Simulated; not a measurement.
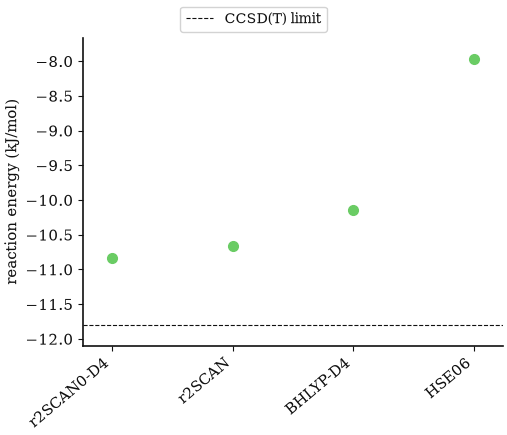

Electronic reaction energy of BHSCl₂ (SB(Cl)Cl) + CH₄S (CS) → CH₃BCl₂S (CSB(Cl)Cl) + H₂S (S) (SMILES in brackets) at several levels (functionals in def2-TZVPP unless a basis is named), isolated molecules at PBE0-D4 triple-zeta geometries, minima by their frequencies, no zero-point or thermal terms. The line is frozen-core CCSD(T) at the basis limit (MP2 extrapolated from triple and quadruple zeta, plus CCSD(T) less MP2 in a smaller set). No dispersion term is added to r2SCAN and HSE06.

What range do the values span, the line included?

From −11.8 kJ/mol (CCSD(T) limit) to −8.0 kJ/mol (HSE06).

Which level comes closest to the line (CCSD(T) limit), and which misses most?

Closest r2SCAN0-D4 (−10.8 kJ/mol), against −11.8 kJ/mol; farthest HSE06 (−8.0 kJ/mol).

Note: one conformer of each flexible molecule.
